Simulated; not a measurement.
**CoBi: magnetic order and moments**

This session on CoBi sets out to relax the cell, then find which magnetic order is lowest.

Program: an electronic-structure code. Level of theory: DFT PBE, scalar-relativistic, plane waves, PAW for the base; runs at other levels say so in their headings and inputs. These are calculated values, not measurements.

## Step 1: The structure to begin with

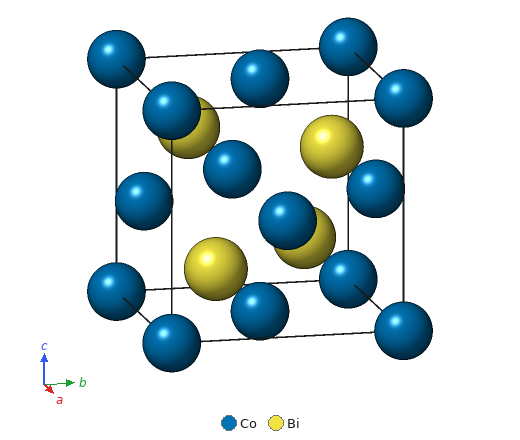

Start, viewed slightly off an axis; cobalt blue, bismuth yellow. Atoms on the faces are drawn again on the opposite ones. The cell drawn here is the conventional one.

Coordinates:

```cif
data_structure
_symmetry_space_group_name_H-M 'P 1'
_symmetry_Int_Tables_number 1
_cell_length_a 4.1830
_cell_length_b 4.1830
_cell_length_c 4.1830
_cell_angle_alpha 60.000
_cell_angle_beta 60.000
_cell_angle_gamma 60.000
_cell_volume 51.76
loop_
_atom_site_label
_atom_site_type_symbol
_atom_site_fract_x
_atom_site_fract_y
_atom_site_fract_z
_atom_site_occupancy
Co1 Co 0.00000 0.00000 0.00000 1
Bi1 Bi 0.25000 0.25000 0.25000 1
```

The structure is invented: a known structure type filled with these elements, not a reported compound.

## Step 2: Probe: one point at the start

input.yaml

```yaml
crystal:
  lattice:
    - [0.0, 2.9578458248, 2.9578458248]
    - [2.9578458248, 0.0, 2.9578458248]
    - [2.9578458248, 2.9578458248, 0.0]
  atoms:
    - { symbol: Co, position: [0.0, 0.0, 0.0], spin: 2.0 }
    - { symbol: Bi, position: [0.25, 0.25, 0.25] }
basis:
  ecutwfc: 420
kpoints:
  mp_grid: { grid: [6, 6, 6] }
hamiltonian:
  xc: pbe
scf:
  occupations: { method: gaussian, width: 0.1 }
  lower_state_search: "off"
output:
  forces: true
  stress: true
  eigenvalues: true
  populations: true
magnetization:
  spin_polarized: true
```

The run is started by

```sh
dft run input.yaml --threads 1 --pin off --max-ram 2560MiB --backend cpu --events-out ev --progress --plain --runs-dir out
```

Output, cut to the lines that bear on the results:

```text
[...]
SCF converged after 18 iterations
Magnetization: 0.7006 μB (16.3503 up, 15.6497 down)
Absolute magnetization: 0.8533 μB (∫|ρ↑−ρ↓|, with the PAW one-centre terms)
Spin contamination: 0.0332 ħ² per cell (⟨S²⟩ above its minimum at these occupations)
Per-site moments (μB) at R_I (Å): [(0.738581469852737, 1.056647470211246), (-0.028279837598221794, 1.056647470211246)]
Free energy (F): -17521.204467 eV
[...]
E sigma→0 (E₀):  -17521.198384 eV
Entropy (-TS):   -0.012165 eV (-6.082 meV/atom)
Fermi energy:    9.626206 eV
[...]
--- Forces (eV/Å), atoms counted from 1 ---
  atom   1  Co    -0.00000000    -0.00000000     0.00000000
  atom   2  Bi    -0.00000000     0.00000000     0.00000000
[...]
--- Stress (GPa, compression-positive) ---
       -0.598707       0.000000       0.000000
        0.000000      -0.598707      -0.000000
        0.000000      -0.000000      -0.598707
  P = ⅓ Tr σ = -0.5987 GPa (-5.987 kbar)
--- Band table (eV; the first three rows and the last of 32) ---
  k-point 0 ↑: bands = ["-84.9177", "-48.2509", "-48.2509", "-48.2509", "-12.6507", "-12.6507", "-12.6507", "-12.6013", "-12.6013", "-2.0232", "7.4086", "7.4086", "7.4086", "8.6194", "8.6194", "13.2736", "13.2736", "13.2736", "13.2832", "16.2247", "16.2247"]
[...]
--- Löwdin populations: 2 sites ---
  site symbol       q [e]    m [muB]
     0     Co     16.6888     0.7544
     1     Bi     15.1289    -0.0580
  spilling = 0.005697 (of n_electrons = 32.000000)
```

It took 6.6 s on 1 thread of Arm Neoverse V1, shared host; peak memory 0.32 GiB.

By site:

| atom | moment in the atom's sphere (μB) | Löwdin electrons |
| --- | --- | --- |
| Co1 | 0.74 | 16.69 |
| Bi2 | -0.03 | 15.13 |

The Löwdin counts miss 0.18 of the 32 electrons, which the atomic orbitals do not span, so they are no charges.

From the probe: pressure -0.6 GPa, largest force 0.00 eV/Å, gap on this mesh none (metal). By this gap the next run takes a mesh of 12×12×12.

## Step 3: Relaxing cell and atoms

input.yaml

```yaml
crystal:
  lattice:
    - [0.0, 2.9578458248, 2.9578458248]
    - [2.9578458248, 0.0, 2.9578458248]
    - [2.9578458248, 2.9578458248, 0.0]
  atoms:
    - { symbol: Co, position: [0.0, 0.0, 0.0], spin: 0.81 }
    - { symbol: Bi, position: [0.25, 0.25, 0.25] }
basis:
  ecutwfc: 420
kpoints:
  mp_grid: { grid: [12, 12, 12] }
hamiltonian:
  xc: pbe
scf:
  occupations: { method: gaussian, width: 0.1 }
output:
  forces: true
  stress: true
  eigenvalues: true
  populations: true
magnetization:
  spin_polarized: true
relax:
  adjacent_minimum: "off"
  f_tol: 0.01
  max_steps: 80
  cell: { stress_tol: 0.05 }
```

The run is started by

```sh
dft run input.yaml --threads 1 --pin off --max-ram 2560MiB --backend cpu --events-out ev --progress --plain --runs-dir out
```

Output:

```text
Warning: RAYON_NUM_THREADS=1 ignored (pool sized by the plan → 1); use --threads N
Engine: dft, aarch64-unknown-linux-gnu
Pseudopotentials: kind: paw
Pseudopotential: Co, paw, valence charge 17, recommended cutoff 420 eV (normal), Co.paw
Pseudopotential: Bi, paw, valence charge 15, recommended cutoff 420 eV (normal), Bi.paw
Functional definition: PBE
  parameter kappa = 0.804
  parameter beta = 0.06672455060314922
  exchange = pbe_x(kappa = kappa, mu = beta*pi^2/3)
  correlation = pbe_c(beta = beta)
Crystal: 2 atoms, lattice volume = 51.756 Å³
Basis set: ecut = 420 eV, 965 PW (Γ), exchange–correlation on 60×60×60 points (8 copies of the dense FFT grid, shifted against one another)
Bands: 21, of which v1, the nominal top of the filled ones, is band 16 counted from 1 (15 counted from 0)
Symmetry: 24 space group operations
Space group: F-43m (ITA 216), of the structure as read, at distance tolerance 3.7e-5 Å
Magnetic group: BNS 216.74 (UNI 1576), of the structure as read, at distance tolerance 3.7e-5 Å
k-points: 72 of 1728 (time reversal used)
Non-local potential: Co, projectors of the file, l = 0: 3, l = 1: 2, l = 2: 3, l = 3: 1
Non-local potential: Bi, projectors of the file, l = 0: 2, l = 1: 2, l = 2: 2, l = 3: 2
PAW form: soft (Blöchl's): semilocal exchange-correlation on the pseudo side does not see the compensation charge
PAW one-centre angular grid: Co, 590 points (default); XC on 64 Gauss nodes
PAW one-centre angular grid: Bi, 590 points (default); XC on 64 Gauss nodes
Initial density: superposition of atomic densities (chi_scale 0.1, normalization cell)
Starting moments: Σ|m| = 0.81 μB on 1 of 2 sites
Initial wavefunctions: pseudopotential atomic-orbital guess
Functional: x = pbe(κ = 0.804, μ = 0.2195149727645171), c = pbe(β = 0.06672455060314922)
SCF iter   1: F=—  HF=-17519.298954 eV  |F-HF|=—  |Δ(HF+E_count)|=         —  Δρ=2.47e-2 (↑2.47e-2 ↓2.21e-2)  dr2=1.25e0  dr2_m=1.31e-2  M=0.728 μB ∫|m|=0.884 μB  β_m=0.30  ethr=3.10e-3  ⟨swp⟩=5.7  Hψ=12777  notcnv=0
Mixer restart at iter 1: flushing history
preconditioner: auto → Kerker (q_TF=auto, 2.518 Å⁻¹)  [metal: Δε(μ)=0.005 eV  Ē_g=15.131 eV  σ=0.100 eV  W_gap=0.03  n_scr=14 (ndim 8)  ℏωp=25.3 eV  f_vac=0.005  D(μ)=2.68/eV (n_scr^D=26)]
spin=Collinear: Kerker preconditioning applied to the charge; magnetization (m = ρ↑ − ρ↓) channel mixes plain (no charge-response kernel on spin).
SCF iter   2: F=—  HF=-17520.266010 eV  |F-HF|=—  |Δ(HF+E_count)|=   9.67e-1  Δρ=1.66e-2 (↑1.45e-2 ↓1.66e-2)  dr2=7.32e-1  dr2_m=5.33e-3  M=0.694 μB ∫|m|=0.870 μB  β_m=0.60  ethr=3.10e-3  ⟨swp⟩=2.0  Hψ=4794  notcnv=0  defer=90
SCF iter   3: F=—  HF=-17521.204281 eV  |F-HF|=—  |Δ(HF+E_count)|=   9.38e-1  Δρ=1.79e-2 (↑1.05e-2 ↓1.79e-2)  dr2=5.92e-1  dr2_m=7.58e-3  M=0.587 μB ∫|m|=0.809 μB  β_m=0.66  ethr=2.29e-3  ⟨swp⟩=2.9  Hψ=4745  notcnv=0  defer=91
SCF iter   4: F=—  HF=-17520.850094 eV  |F-HF|=—  |Δ(HF+E_count)|=   3.54e-1  Δρ=2.39e-2 (↑2.39e-2 ↓1.31e-2)  dr2=3.66e-1  dr2_m=1.81e-2  M=0.479 μB ∫|m|=0.708 μB  β_m=0.74  ethr=1.85e-3  ⟨swp⟩=3.0  Hψ=6104  notcnv=0  defer=95
SCF iter   5: F=—  HF=-17521.136184 eV  |F-HF|=—  |Δ(HF+E_count)|=   2.86e-1  Δρ=1.51e-2 (↑1.51e-2 ↓7.06e-3)  dr2=1.38e-1  dr2_m=8.67e-3  M=0.488 μB ∫|m|=0.694 μB  β_m=0.87  ethr=1.15e-3  ⟨swp⟩=2.0  Hψ=4800  notcnv=0  defer=98
SCF iter   6: F=—  HF=-17521.214538 eV  |F-HF|=—  |Δ(HF+E_count)|=         —  Δρ=1.17e-2 (↑1.00e-2 ↓1.17e-2)  dr2=3.20e-3  dr2_m=5.56e-2  M=0.355 μB ∫|m|=0.509 μB  β_m=0.87  ethr=4.31e-4  ⟨swp⟩=2.0  Hψ=4460  notcnv=0  defer=98
Mixer restart at iter 6: flushing history
SCF iter   7: F=—  HF=-17521.213766 eV  |F-HF|=—  |Δ(HF+E_count)|=   7.72e-4  Δρ=7.46e-3 (↑7.46e-3 ↓6.71e-3)  dr2=6.66e-4  dr2_m=2.37e-2  M=0.291 μB ∫|m|=0.414 μB  β_m=0.78  ethr=1.00e-5  ⟨swp⟩=2.3  Hψ=5615  notcnv=0  defer=97
SCF iter   8: F=—  HF=-17521.215782 eV  |F-HF|=—  |Δ(HF+E_count)|=   2.02e-3  Δρ=6.12e-3 (↑1.98e-3 ↓6.12e-3)  dr2=5.24e-3  dr2_m=7.57e-3  M=0.203 μB ∫|m|=0.282 μB  β_m=0.77  ethr=2.08e-6  ⟨swp⟩=2.5  Hψ=6028  notcnv=0  defer=97
SCF iter   9: F=—  HF=-17521.215793 eV  |F-HF|=—  |Δ(HF+E_count)|=   1.06e-5  Δρ=3.31e-3 (↑3.31e-3 ↓3.32e-4)  dr2=3.97e-3  dr2_m=1.23e-3  M=0.137 μB ∫|m|=0.185 μB  β_m=0.69  ethr=2.08e-6  ⟨swp⟩=2.5  Hψ=6130  notcnv=0  defer=99
SCF iter  10: F=—  HF=-17521.215225 eV  |F-HF|=—  |Δ(HF+E_count)|=   5.68e-4  Δρ=1.04e-3 (↑4.77e-4 ↓1.04e-3)  dr2=1.31e-4  dr2_m=2.50e-4  M=0.084 μB ∫|m|=0.110 μB  β_m=0.84  ethr=2.08e-6  ⟨swp⟩=2.1  Hψ=5505  notcnv=0  defer=99
SCF iter  11: F=—  HF=-17521.215418 eV  |F-HF|=—  |Δ(HF+E_count)|=   1.93e-4  Δρ=7.60e-4 (↑3.49e-4 ↓7.60e-4)  dr2=8.56e-5  dr2_m=1.40e-4  M=0.063 μB ∫|m|=0.083 μB  β_m=0.92  ethr=4.10e-7  ⟨swp⟩=2.0  Hψ=5698  notcnv=0  defer=97
SCF iter  12: F=—  HF=-17521.215472 eV  |F-HF|=—  |Δ(HF+E_count)|=   5.43e-5  Δρ=3.66e-4 (↑3.66e-4 ↓2.22e-4)  dr2=1.57e-5  dr2_m=3.99e-5  M=0.034 μB ∫|m|=0.045 μB  β_m=0.93  ethr=2.68e-7  ⟨swp⟩=2.2  Hψ=4872  notcnv=0  defer=97
SCF iter  13: F=—  HF=-17521.215487 eV  |F-HF|=—  |Δ(HF+E_count)|=   1.45e-5  Δρ=1.85e-4 (↑1.09e-4 ↓1.85e-4)  dr2=3.87e-5  dr2_m=7.95e-7  M=-0.011 μB ∫|m|=0.014 μB  β_m=0.98  ethr=4.89e-8  ⟨swp⟩=3.0  Hψ=6165  notcnv=0  defer=97
SCF iter  14: F=—  HF=-17521.215485 eV  |F-HF|=—  |Δ(HF+E_count)|=   1.17e-6  Δρ=2.29e-4 (↑1.20e-4 ↓2.29e-4)  dr2=5.91e-6  dr2_m=1.44e-5  M=-0.021 μB ∫|m|=0.028 μB  β_m=0.99  ethr=4.89e-8  ⟨swp⟩=2.0  Hψ=4733  notcnv=0  defer=96
SCF iter  15: F=—  HF=-17521.215490 eV  |F-HF|=—  |Δ(HF+E_count)|=   4.11e-6  Δρ=5.61e-5 (↑5.61e-5 ↓4.43e-5)  dr2=1.10e-7  dr2_m=1.15e-6  M=-0.007 μB ∫|m|=0.009 μB  β_m=1.00  ethr=1.85e-8  ⟨swp⟩=2.5  Hψ=5473  notcnv=0  defer=96
SCF iter  16: F=—  HF=-17521.215490 eV  |F-HF|=—  |Δ(HF+E_count)|=   5.73e-7  Δρ=3.51e-5 (↑3.51e-5 ↓1.56e-5)  dr2=1.70e-7  dr2_m=3.00e-7  M=-0.003 μB ∫|m|=0.004 μB  β_m=1.00  ethr=3.42e-10  ⟨swp⟩=3.0  Hψ=6188  notcnv=0  defer=96
SCF iter  17: F=—  HF=-17521.215490 eV  |F-HF|=—  |Δ(HF+E_count)|=   1.06e-7  Δρ=4.10e-6 (↑1.04e-6 ↓4.10e-6)  dr2=1.04e-8  dr2_m=1.36e-9  M=0.000 μB ∫|m|=0.000 μB  β_m=0.95  ethr=3.42e-10  ⟨swp⟩=3.0  Hψ=5977  notcnv=0  defer=96
SCF iter  18: F=—  HF=-17521.215490 eV  |F-HF|=—  |Δ(HF+E_count)|=  8.48e-10  Δρ=1.59e-6 (↑1.59e-6 ↓1.03e-6)  dr2=2.70e-9  dr2_m=3.76e-11  M=0.000 μB ∫|m|=0.000 μB  β_m=0.76  ethr=3.24e-11  ⟨swp⟩=2.0  Hψ=4690  notcnv=0  defer=96
SCF iter  19: F=-17521.215490 eV  HF=-17521.215490 eV  |F-HF|=1.59e-9  |Δ(HF+E_count)|=  1.35e-10  Δρ=1.12e-6 (↑1.12e-6 ↓8.78e-7)  dr2=1.78e-9  dr2_m=7.31e-12  M=0.000 μB ∫|m|=0.000 μB  ethr=8.43e-12  ⟨swp⟩=4.9  Hψ=9111  notcnv=0
WARN: the starting moments were not kept: the SCF closed with an absolute magnetisation of 7.4e-5 μB, where they sum to 0.81 μB in size (1 site). That is at most 0.1 of that sum. Measured as dr2_m measures the in/out step, that magnetisation stands 9.5e-9 eV from none, at or under the dr2_threshold of 1.0e-7 eV: it is no larger than a step whose dr2_m would equal this threshold. The system may hold no moment; this SCF shows only that its start led to no more than that. To try another start: raise the starting moments (crystal.atoms[].spin, magnetization.per_species, magnetization.initial_magnetization, or on a non-collinear deck that types none of these the spinor_matrix: blocks that start its atoms; where the total moment is fixed, keep their sum and leave initial_magnetization as it is; typed ones take the place of any that the run laid by itself, positive ones on a crystal's lanthanoids without a Hubbard term where scf.initial_density.shell_occupations: [] is typed) or, if the notice of its spin-set hold's release reads "site moments contracting" or "site moments show no strong build", lengthen the hold (scf.mixing.spin_hold: { on: { confirm: 4 } }). Each may lead to a state that holds a moment. A second SCF, from the converged charge density, with the starting moments and any scf.initial_density.shell_occupations laid on it anew, would have followed, and was not run: the deck does not ask for one (magnetization.retry_lost_moments is false, the default). To let it run, set magnetization.retry_lost_moments: true and run the deck again, where that key's refused combinations let it; where memory then withholds it, that run's warning says so.
SCF 1 converged in 19 iterations: F = -17521.215490 eV  dr2 = 1.78e-9
relax step   1: F+E_penalty+E_count = -17521.21549019 eV  Δ(F+E_penalty+E_count) = +0.000e0 eV  max|allowed force component| = 4.163e-17 eV/Å  Δτ_max = 0.0000 Å  P = -1.396 GPa  Ω = 51.756 Å³  (19 SCF iters, dr2 threshold 1.00e-7 eV, accepted)
[... 24 lines left out ...]
relax step   2: F+E_penalty+E_count = -17521.22083783 eV  Δ(F+E_penalty+E_count) = -5.348e-3 eV  max|allowed force component| = 6.014e-17 eV/Å  Δτ_max = 0.0000 Å  P = +0.251 GPa  Ω = 50.434 Å³  energy of the carried Pulay correction = +4.521e-4 eV  (14 SCF iters, dr2 threshold 2.00e-7 eV, accepted)
[... 19 lines left out ...]
relax step   3: F+E_penalty+E_count = -17521.22091665 eV  Δ(F+E_penalty+E_count) = -7.882e-5 eV  max|allowed force component| = 5.667e-17 eV/Å  Δτ_max = 0.0000 Å  P = -0.010 GPa  Ω = 50.630 Å³  energy of the carried Pulay correction = +3.841e-4 eV  (11 SCF iters, dr2 threshold 1.57e-7 eV, accepted)
[... 17 lines left out ...]
relax step   4: F+E_penalty+E_count = -17521.22054753 eV  Δ(F+E_penalty+E_count) = +3.691e-4 eV  max|allowed force component| = 7.980e-17 eV/Å  Δτ_max = 0.0000 Å  P = -0.010 GPa  Ω = 50.630 Å³  stress off target by 9.87e-3 GPa  SCF on the basis re-selected at this cell (its energy is not comparable with the rows above)  (11 SCF iters)
basis re-selected at this cell: Δ(F+E_penalty+E_count) = +3.691e-4 eV, ΔP = +0.000 GPa vs the last step (what re-selecting the basis moved, of the pressure what is left beyond the Pulay correction that the steps carried, after the strain that the cell walked since its last selection, with what the two solves' SCF thresholds leave and, on support functions, any second-order correction that the steps lacked; it is no measure of the basis error at this ecutwfc). This SCF's stress stands 9.87e-3 GPa from its target on what of the cell is left free (relax.cell.stress_tol is 5.00e-2 GPa) and its largest allowed force component is 7.98e-17 eV/Å (relax.f_tol is 1.00e-2 eV/Å): within both
SCF converged after 11 iterations
Magnetization: -0.0000 μB (16.0000 up, 16.0000 down)
Absolute magnetization: 0.0000 μB (∫|ρ↑−ρ↓|, with the PAW one-centre terms)
Spin contamination: 0.0000 ħ² per cell (⟨S²⟩ above its minimum at these occupations)
Per-site moments (μB) at R_I (Å): [(-1.831025331344482e-6, 1.0489340564601022), (8.424543270899981e-8, 1.0489340564601022)]
Free energy (F): -17521.220548 eV
Harris-Foulkes:  -17521.220548 eV  (|F-HF|=7.28e-12)
Internal energy: -17521.209230 eV  (E = F + TS)
E sigma→0 (E₀):  -17521.214889 eV
Entropy (-TS):   -0.011318 eV (-5.659 meV/atom)
Fermi energy:    9.980484 eV
--- Per-component energies (eV) ---
  E_band       = -476.886375
  E_kinetic    = 758.399078
  E_local      = -5712.695336  (includes V_loc(G=0)·N_el)
  E_nonlocal   = 1023.455415
  E_hartree    = 2294.624172
  E_xc         = -307.264594
  E_vxc        = -345.642424  (∫ρ·V_xc dr)
  E_paw        = -12187.033708  (= ΣΔE_a)
  E_vpaw       = -789.650810  (= ΣTr[D̂ρ^β])
  E_aug_tail   = -0.000344  (compensation charges beyond the density's cutoff)
  E_ewald      = -3390.693912
  E_smearing   = -0.011318  (= −TS)
  E_closure    = -0.000000  (closes the sum)
  Σ components = -17521.220548   (vs F -17521.220548, Δ=0.00e0)
--- Forces (eV/Å), atoms counted from 1 ---
  atom   1  Co    -0.00000000     0.00000000     0.00000000
  atom   2  Bi    -0.00000000     0.00000000     0.00000000
  max |Σ_I F_I| component: 2.84e-16 eV/Å
--- Stress (GPa, compression-positive) ---
       -0.009868       0.000000       0.000000
        0.000000      -0.009868       0.000000
        0.000000      -0.000000      -0.009868
  P = ⅓ Tr σ = -0.0099 GPa (-0.099 kbar)
--- Band table (eV; the first three rows and the last of 144) ---
  k-point 0 ↑: bands = ["-84.1091", "-47.4545", "-47.4545", "-47.4545", "-12.3764", "-12.3764", "-12.3764", "-12.3233", "-12.3233", "-1.8289", "8.0112", "8.0112", "8.0112", "9.2220", "9.2220", "13.8076", "13.8586", "13.8586", "13.8586", "16.6768", "16.6768"]
  k-point 1 ↑: bands = ["-84.1091", "-47.4546", "-47.4545", "-47.4545", "-12.3764", "-12.3754", "-12.3754", "-12.3231", "-12.3231", "-1.7669", "7.9004", "8.0246", "8.0246", "9.2148", "9.2148", "12.6407", "13.6788", "13.6788", "14.6032", "16.8731", "16.8848"]
  k-point 2 ↑: bands = ["-84.1091", "-47.4546", "-47.4545", "-47.4545", "-12.3763", "-12.3730", "-12.3730", "-12.3224", "-12.3224", "-1.5888", "7.5731", "8.0593", "8.0593", "9.1997", "9.1997", "11.4281", "13.2787", "13.2787", "14.7658", "17.2917", "17.2917"]
  k-point 71 ↓: bands = ["-84.1091", "-47.4549", "-47.4547", "-47.4546", "-12.3728", "-12.3701", "-12.3478", "-12.3272", "-12.3125", "-0.2263", "6.7297", "7.0140", "8.3989", "8.9567", "9.2062", "9.3070", "9.5997", "10.2542", "17.0762", "17.7017", "17.9868"]
--- Relaxed structure (3 steps of the walk, 3 accepted, 1 SCFs on fresh bases) ---
  F+E_penalty+E_count = -17521.22054753 eV   max|allowed force component| = 7.980e-17 eV/Å   (the final SCF, on the basis selected at the relaxed cell)
  cell:  # Å, volume = 50.6303 Å³
    - [8.152595252632941e-34, 2.9362538659849995, 2.9362538659849995]
    - [2.9362538659849995, 4.585834829606033e-34, 2.9362538659849995]
    - [2.9362538659849995, 2.9362538659849995, -5.044418312566635e-33]
  atoms:
    - { symbol: Co, position: [7.355687594694254e-34, -3.991537251708224e-34, -1.028575402245628e-33] }
    - { symbol: Bi, position: [0.25000000000000006, 0.25000000000000006, 0.25000000000000006] }
--- Löwdin populations: 2 sites ---
  site symbol       q [e]    m [muB]
     0     Co     16.7256    -0.0000
     1     Bi     15.0887     0.0000
  spilling = 0.005801 (of n_electrons = 32.000000)
```

Run time: 99 s. Hardware: 1 thread of Arm Neoverse V1, shared host; peak memory 0.47 GiB.

Step by step:

| step | energy from step 1 (eV/cell) | largest force component (eV/Å) | pressure (GPa) | volume (Å³) |
| --- | --- | --- | --- | --- |
| 1 | 0.0000 | 0.0000 | -1.40 | 51.76 |
| 2 | -0.0053 | 0.0000 | 0.25 | 50.43 |
| 3 | -0.0054 | 0.0000 | -0.01 | 50.63 |
| 4 | -0.0051 | 0.0000 | -0.01 | 50.63 |

Step 1 is the start. Step 4 repeats the geometry before it on a plane-wave basis chosen anew for that cell, so its energy need not be comparable with the rows above.

Lengths and angles in the start's conventional setting:

|  | before | after | change |
| --- | --- | --- | --- |
| a (Å) | 5.916 | 5.873 | -0.7 % |
| b (Å) | 5.916 | 5.873 | -0.7 % |
| c (Å) | 5.916 | 5.873 | -0.7 % |
| volume (Å³/atom) | 25.88 | 25.32 | -2.2 % |
| shortest distance (Å) | 2.562 | 2.543 | -0.7 % |
| space group (0.01 Å) | F-43m | F-43m | same |

Forces and stress were held to the start's 24 operations: a distortion of lower symmetry was not tested.

By site:

| atom | Löwdin electrons |
| --- | --- |
| Co1 | 16.73 |
| Bi2 | 15.09 |

The Löwdin counts miss 0.19 of the 32 electrons, which the atomic orbitals do not span, so they are no charges.

## Step 4: Start: no spin polarisation

input.yaml

```yaml
crystal:
  lattice:
    - [0.0, 2.936253866, 2.936253866]
    - [2.936253866, 0.0, 2.936253866]
    - [2.936253866, 2.936253866, 0.0]
  atoms:
    - { symbol: Co, position: [0.0, 0.0, 0.0] }
    - { symbol: Bi, position: [0.25, 0.25, 0.25] }
basis:
  ecutwfc: 420
kpoints:
  mp_grid: { grid: [12, 12, 12] }
hamiltonian:
  xc: pbe
scf:
  occupations: { method: gaussian, width: 0.1 }
  lower_state_search: "off"
output:
  forces: true
  stress: true
  eigenvalues: true
```

The run is started by

```sh
dft run input.yaml --threads 1 --pin off --max-ram 2560MiB --backend cpu --events-out ev --progress --plain --runs-dir out
```

Output, cut to the lines that bear on the results:

```text
Warning: RAYON_NUM_THREADS=1 ignored (pool sized by the plan → 1); use --threads N
[...]
[... 4 set-up lines as earlier in the session ...]
[...]
Crystal: 2 atoms, lattice volume = 50.630 Å³
[...]
--- Stress (GPa, compression-positive) ---
       -0.009899       0.000000       0.000000
       -0.000000      -0.009899      -0.000000
        0.000000      -0.000000      -0.009899
  P = ⅓ Tr σ = -0.0099 GPa (-0.099 kbar)
--- Band table (eV; the first three rows and the last of 72) ---
  k-point 0: bands = ["-84.1091", "-47.4545", "-47.4545", "-47.4545", "-12.3764", "-12.3764", "-12.3764", "-12.3234", "-12.3234", "-1.8289", "8.0112", "8.0112", "8.0112", "9.2220", "9.2220", "13.8076", "13.8586", "13.8586", "13.8586", "16.6768"]
[...]
```

It took 7 s on 1 thread of Arm Neoverse V1, shared host; peak memory 0.38 GiB.

Read-out: -8760.6074 eV/atom at zero smearing, pressure -0.01 GPa and no gap on the mesh.

(Part 1 of 4 ends here.)
